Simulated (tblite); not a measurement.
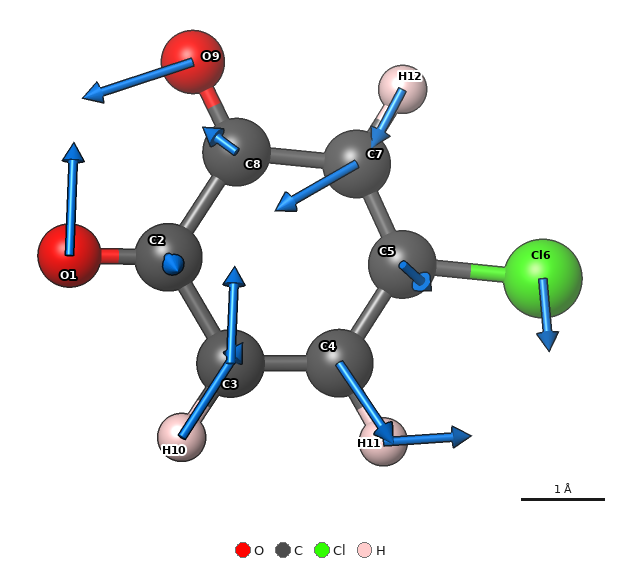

This is a relaxation of C₆H₃ClO₂. The starting structure is drawn; blue arrows show the displacements, magnified 50 times. The two geometries are superimposed by the best rigid fit.

A ball-and-stick model, seen face on.

The calculation used GFN2-xTB geometry optimisation, gas phase in tblite. 

> What happened in the run?

Over 13 geometry steps the energy falls by 0.054 eV. The largest moves after the best rigid fit, 0.029 Å, are those of O1, O9 and H10. By element the largest moves are O 0.029 Å, H 0.029 Å, C 0.025 Å, Cl 0.018 Å. Some distances before and after: C2–C3 1.494 → 1.469 Å, C3–C4 1.329 → 1.340 Å, C7–C8 1.472 → 1.461 Å, C4–C5 1.435 → 1.445 Å. Bond angles that change, for instance: C3–C4–H11 118.5° → 121.4°, C2–C3–C4 119.6° → 122.1°, C3–C4–C5 123.4° → 121.0°.

Run time: the GFN2-xTB geometry optimisation behind this (12 atoms in its input) took 0.12 s of wall time on one thread of Intel Xeon 6975P-C, with a peak memory of 0.18 GiB. The host was shared, so the time is rough.
